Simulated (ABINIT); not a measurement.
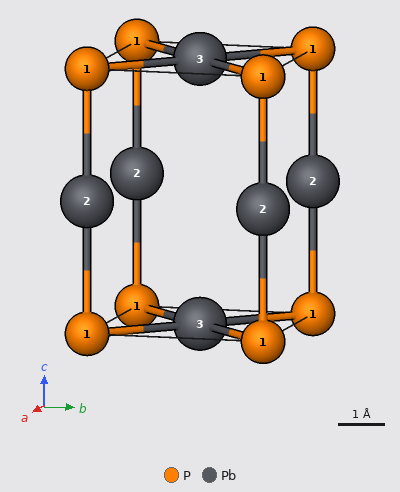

Fig. 1: The structure (ball-and-stick view of the cell of the calculation, seen slightly off an axis; atoms are numbered from 1 in the order of the input). An atom can appear more than once, as a periodic image.

# Positron calculation, with input and output: Pb2P (part 1 of 2)

System: Pb2P (3 atoms in the cell).
Method: Kohn-Sham DFT of a periodic cell, LDA, JTH PAW LDA v2.0 sp, no spin polarisation (ABINIT 10.8.3).

The structure was built on a prototype by a generator; it need not be a known phase.

### Input file
```
# Datasets
ndtset 2

# Pseudopotentials
pp_dirpath "./"
pseudos "P.LDA_PW-JTH.xml, Pb.LDA_PW-JTH_sp.xml"

# Structure
acell 7.6586119479 7.6586119479 11.2342849758
rprim
     1.0000000000     0.0000000000     0.0000000000
     0.0000000000     1.0000000000     0.0000000000
     0.0000000000     0.0000000000     1.0000000000
ntypat 2
znucl 15 82
natom 3
typat 1 2 2
xred
            0.0            0.0            0.0
            0.0            0.0            1/2
            1/2            1/2            0.0

# Plane-wave basis
ecut 544.227725 eV
pawecutdg 40.0

# Exchange and correlation
ixc 7

# SCF cycle
nstep 80
npulayit 4

# Output
iomode 3
prteig 0
prtebands 0
prtwf 0

# Dataset 1: electrons
kptopt1 1
ngkpt1 5 5 4
nshiftk1 1
shiftk1 0.0 0.0 0.0
nband1 11
occopt1 3
tsmear1 0.02 eV
tolvrs1 1.0e-10
prtden1 1

# Dataset 2: positron in the electrons' density
positron2 1
ixcpositron2 11
getden2 1
kptopt2 0
nkpt2 1
kpt2 0.0 0.0 0.0
nband2 1
occopt2 2
occ2 1.0
posocc2 1.0
toldfe2 1.0e-7
nline2 10
nnsclo2 2
optforces2 0
optstress2 0
prtden2 0
```

Launched with:
```bash
abinit run.abi > log 2>&1
```

### The program's output
```
.Version 10.8.3 of ABINIT
 DATASET    1 : space group P4/m m m (#123); Bravais tP (primitive tetrag.)
================================================================================
 Values of the parameters that define the memory need for DATASET  1.
     intxc =       0    ionmov =       0      iscf =      17    lmnmax =      13
     lnmax =       5     mgfft =      48  mpssoang =       3    mqgrid =    3199
     natom =       3  nloc_mem =       2    nspden =       1   nspinor =       1
    nsppol =       1      nsym =      16    n1xccc =       1    ntypat =       2
    occopt =       3   xclevel =       1
       mpw =        2834          nfft =       49152          nkpt =          18
 PAW method is used; the additional fine FFT grid is defined by:
   mgfftf=        64    nfftf =    129600
================================================================================
================================================================================

 DATASET    2 : space group P4/m m m (#123); Bravais tP (primitive tetrag.)
================================================================================
 Values of the parameters that define the memory need for DATASET  2.
     intxc =       0    ionmov =       0      iscf =      17    lmnmax =      13
     lnmax =       5     mgfft =      48  mpssoang =       3    mqgrid =    3199
     natom =       3  nloc_mem =       2    nspden =       1   nspinor =       1
    nsppol =       1      nsym =      16    n1xccc =       1    ntypat =       2
    occopt =       2   xclevel =       1
       mpw =        1400          nfft =       49152          nkpt =           1
 PAW method is used; the additional fine FFT grid is defined by:
   mgfftf=        64    nfftf =    129600
================================================================================
================================================================================

--------------------------------------------------------------------------------
------------- Echo of variables that govern the present computation ------------
--------------------------------------------------------------------------------
 -outvars: echo values of preprocessed input variables --------
            acell      7.6586119479E+00  7.6586119479E+00  1.1234284976E+01 Bohr
              amu      3.09737620E+01  2.07200000E+02
             ecut      2.00000000E+01 Hartree
           getden1          0
           getden2          1
              ixc           7
      ixcpositron1          1
      ixcpositron2         11
           jdtset        1    2
           kptopt1          1
           kptopt2          0
         kptrlatt        5    0    0      0    5    0      0    0    4
          kptrlen1     3.82930597E+01
          kptrlen2     3.00000000E+01
            natom           3
            nband1         11
            nband2          1
           ndtset           2
            ngfft          32      32      48
          ngfftdg          45      45      64
             nkpt1         18
             nkpt2          1
            nline1          4
            nline2         10
           nnsclo1          0
           nnsclo2          2
         npulayit           4
            nstep          80
             nsym          16
           ntypat           2
           occopt1          3
           occopt2          2
        optforces1          2
        optforces2          0
        optstress1          1
        optstress2          0
        pawecutdg      4.00000000E+01 Hartree
         positron1          0
         positron2          1
           prtden1          1
           prtden2          0
        prtebands           0
           prteig           0
            prtwf           0
           shiftk1     0.00000000E+00  0.00000000E+00  0.00000000E+00
           shiftk2     5.00000000E-01  5.00000000E-01  5.00000000E-01
          spgroup         123
           toldfe1     0.00000000E+00 Hartree
           toldfe2     1.00000000E-07 Hartree
           tolvrs1     1.00000000E-10
           tolvrs2     0.00000000E+00
           tsmear1     7.34986444E-04 Hartree
           tsmear2     1.00000000E-02 Hartree
            typat      1  2  2
           useylm           1
           xangst      0.0000000000E+00  0.0000000000E+00  0.0000000000E+00
                       0.0000000000E+00  0.0000000000E+00  2.9724637930E+00
                       2.0263814536E+00  2.0263814536E+00  0.0000000000E+00
            xcart      0.0000000000E+00  0.0000000000E+00  0.0000000000E+00
                       0.0000000000E+00  0.0000000000E+00  5.6171424879E+00
                       3.8293059739E+00  3.8293059739E+00  0.0000000000E+00
             xred      0.0000000000E+00  0.0000000000E+00  0.0000000000E+00
                       0.0000000000E+00  0.0000000000E+00  5.0000000000E-01
                       5.0000000000E-01  5.0000000000E-01  0.0000000000E+00
            znucl       15.00000   82.00000

================================================================================

 chkinp: Checking input parameters for consistency, jdtset=   1.

 chkinp: Checking input parameters for consistency, jdtset=   2.

================================================================================
== DATASET  1 ==================================================================

--- !DatasetInfo
iteration_state: {dtset: 1, }
dimensions: {natom: 3, nkpt: 18, mband: 11, nsppol: 1, nspinor: 1, nspden: 1, mpw: 2834, }
cutoff_energies: {ecut:  20.0, pawecutdg:  40.0, }
electrons: {nelect:   1.30000000E+01, charge:   0.00000000E+00, occopt:   3.00000000E+00, tsmear:   7.34986444E-04, }
meta: {optdriver: 0, ionmov: 0, optcell: 0, iscf: 17, paral_kgb: 0, }
...

 Exchange-correlation functional for the present dataset will be:
  LDA: Perdew-Wang 92 LSD fit to Ceperley-Alder data - ixc=7
  J.P.Perdew and Y.Wang, PRB 45, 13244 (1992)

 Real(R)+Recip(G) space primitive vectors, cartesian coordinates (Bohr,Bohr^-1):
 R(1)=  7.6586119  0.0000000  0.0000000  G(1)=  0.1305720  0.0000000  0.0000000
 R(2)=  0.0000000  7.6586119  0.0000000  G(2)=  0.0000000  0.1305720  0.0000000
 R(3)=  0.0000000  0.0000000 11.2342850  G(3)=  0.0000000  0.0000000  0.0890132
 Unit cell volume ucvol=  6.5893954E+02 bohr^3
 Angles (23,13,12)=  9.00000000E+01  9.00000000E+01  9.00000000E+01 degrees

 Coarse grid specifications (used for wave-functions):

 getcut: wavevector=  0.0000  0.0000  0.0000  ngfft=  32  32  48
         ecut(hartree)=     20.000   => boxcut(ratio)=   2.07549

 Fine grid specifications (used for densities):

 getcut: wavevector=  0.0000  0.0000  0.0000  ngfft=  45  45  64
         ecut(hartree)=     40.000   => boxcut(ratio)=   2.00096

--- Pseudopotential description ------------------------------------------------
- pspini: atom type   1  psp file is ./P.LDA_PW-JTH.xml
 Pseudopotential format is: paw10
 basis_size (lnmax)=  4 (lmn_size=  8), orbitals=   0   0   1   1
 Spheres core radius: rc_sph= 1.60765221
 Shapefunction is SIN type: shapef(r)=[sin(pi*r/rshp)/(pi*r/rshp)]**2
 Radius for shape functions =  1.60765221
 Compensation charge density is not taken into account in XC energy/potential

- pspini: atom type   2  psp file is ./Pb.LDA_PW-JTH_sp.xml
 Pseudopotential format is: paw10
 basis_size (lnmax)=  5 (lmn_size= 13), orbitals=   0   0   1   1   2
 Spheres core radius: rc_sph= 2.91365156
 Shapefunction is SIN type: shapef(r)=[sin(pi*r/rshp)/(pi*r/rshp)]**2
 Radius for shape functions =  2.21205640
 Compensation charge density is not taken into account in XC energy/potential

   1.03467304E+03                                ecore*ucvol(ha*bohr**3)
--------------------------------------------------------------------------------

================================================================================

--- !BeginCycle
iteration_state: {dtset: 1, }
solver: {iscf: 17, nstep: 80, nline: 4, wfoptalg: 10, }
tolerances: {tolvrs: 1.00E-10, }
...

     iter   Etot(hartree)      deltaE(h)  residm     nres2
 ETOT  1  -13.963996895218    -1.396E+01 1.466E-01 1.446E+00
 ETOT  2  -14.221626190455    -2.576E-01 1.050E-02 1.007E-01
 ETOT  3  -14.220638064108     9.881E-04 1.325E-03 1.529E-02
 ETOT  4  -14.220545492934     9.257E-05 3.683E-04 7.519E-04
 ETOT  5  -14.220542594757     2.898E-06 1.205E-04 1.210E-04
 ETOT  6  -14.220541870118     7.246E-07 1.588E-04 3.117E-05
 ETOT  7  -14.220541698457     1.717E-07 4.810E-05 2.196E-06
 ETOT  8  -14.220541684730     1.373E-08 7.065E-05 3.544E-07
 ETOT  9  -14.220541683756     9.737E-10 3.212E-05 3.489E-08
 ETOT 10  -14.220541683769    -1.280E-11 5.206E-05 9.540E-09
 ETOT 11  -14.220541683703     6.575E-11 2.482E-05 7.562E-10
 ETOT 12  -14.220541683702     1.357E-12 4.830E-05 1.122E-10
 ETOT 13  -14.220541683703    -7.425E-13 2.051E-05 4.726E-12

 At SCF step   13       nres2   =  4.73E-12 < tolvrs=  1.00E-10 =>converged.

 Cartesian components of stress tensor (hartree/bohr^3)
  sigma(1 1)=  1.55874169E-04  sigma(3 2)=  0.00000000E+00
  sigma(2 2)=  1.55874169E-04  sigma(3 1)=  0.00000000E+00
  sigma(3 3)=  1.58071784E-04  sigma(2 1)=  0.00000000E+00

--- !ResultsGS
iteration_state: {dtset: 1, }
comment   : Summary of ground state results
lattice_vectors:
- [  7.6586119,   0.0000000,   0.0000000, ]
- [  0.0000000,   7.6586119,   0.0000000, ]
- [  0.0000000,   0.0000000,  11.2342850, ]
lattice_lengths: [   7.65861,    7.65861,   11.23428, ]
lattice_angles: [ 90.000,  90.000,  90.000, ] # degrees, (23, 13, 12)
lattice_volume:   6.5893954E+02
convergence: {deltae: -7.425E-13, res2:  4.726E-12, residm:  2.051E-05, diffor: null, }
etotal    :  -1.42205417E+01
entropy   :   0.00000000E+00
fermie    :   2.24856556E-02
cartesian_stress_tensor: # hartree/bohr^3
- [  1.55874169E-04,   0.00000000E+00,   0.00000000E+00, ]
- [  0.00000000E+00,   1.55874169E-04,   0.00000000E+00, ]
- [  0.00000000E+00,   0.00000000E+00,   1.58071784E-04, ]
pressure_GPa:  -4.6075E+00
xred      :
- [  0.0000E+00,   0.0000E+00,   0.0000E+00,  P]
- [  0.0000E+00,   0.0000E+00,   5.0000E-01, Pb]
- [  5.0000E-01,   5.0000E-01,   0.0000E+00, Pb]
cartesian_forces: # hartree/bohr
- [ -0.00000000E+00,  -0.00000000E+00,  -0.00000000E+00, ]
- [ -0.00000000E+00,  -0.00000000E+00,  -0.00000000E+00, ]
- [ -0.00000000E+00,  -0.00000000E+00,  -0.00000000E+00, ]
force_length_stats: {min:   0.00000000E+00, max:   0.00000000E+00, mean:   0.00000000E+00, }
...

 Integrated electronic density in atomic spheres:
 ------------------------------------------------
 Atom  Sphere_radius  Integrated_density
    1        1.60765          1.53528910
    2        2.91365          2.52285227
    3        2.91365          2.67115994

================================================================================

 ----iterations are completed or convergence reached----

 Mean square residual over all n,k,spin=   22.625E-08; max=  20.515E-06
 reduced coordinates (array xred) for    3 atoms
       0.000000000000      0.000000000000      0.000000000000
       0.000000000000      0.000000000000      0.500000000000
       0.500000000000      0.500000000000      0.000000000000
 rms dE/dt=  0.0000E+00; max dE/dt=  0.0000E+00; dE/dt below (all hartree)
    1       0.000000000000      0.000000000000      0.000000000000
    2       0.000000000000      0.000000000000      0.000000000000
    3       0.000000000000      0.000000000000      0.000000000000
```

Run time: the ABINIT run behind this (3 atoms in its input) took 21 s (wall time) on one thread of Arm Neoverse V1. The host was shared, so the time is rough.
